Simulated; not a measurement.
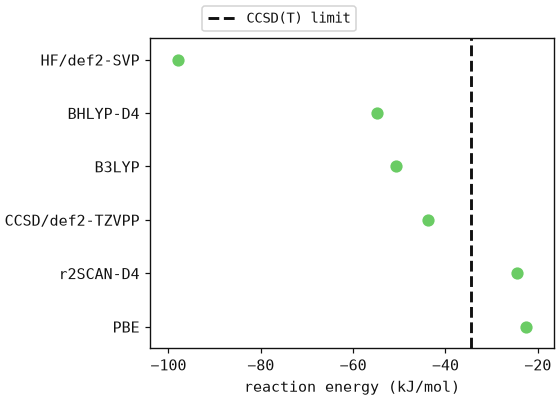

Electronic reaction energy of CH₇BClNSi (BN(C)[SiH2]Cl) + C₂H₈B₂ (BCCB) → C₂H₈BClSi (BCC[SiH2]Cl) + CH₇B₂N (BN(B)C) (SMILES in brackets) at several levels (functionals in def2-TZVPP unless a basis is named), isolated molecules at PBE0-D4 triple-zeta geometries, minima by their frequencies, no zero-point or thermal terms. The line is frozen-core CCSD(T) at the basis limit (MP2 extrapolated from triple and quadruple zeta, plus CCSD(T) less MP2 in a smaller set). No dispersion term is added to B3LYP and PBE. The distance of HF/def2-SVP and CCSD/def2-TZVPP to the limit includes basis error.

**Which level comes closest to the line (CCSD(T) limit), and which misses most?**

Closest CCSD/def2-TZVPP (−43.8 kJ/mol), against −34.5 kJ/mol; farthest HF/def2-SVP (−97.9 kJ/mol).

**Give the values.**

| level | kJ/mol | less CCSD(T) limit |
| --- | --- | --- |
| HF/def2-SVP | −97.9 | −63.4 |
| BHLYP-D4 | −54.8 | −20.3 |
| B3LYP | −50.8 | −16.3 |
| CCSD/def2-TZVPP | −43.8 | −9.2 |
| r2SCAN-D4 | −24.5 | 10.0 |
| PBE | −22.6 | 12.0 |
| CCSD(T) limit | −34.5 | 0.0 |

Note: one conformer of each flexible molecule.
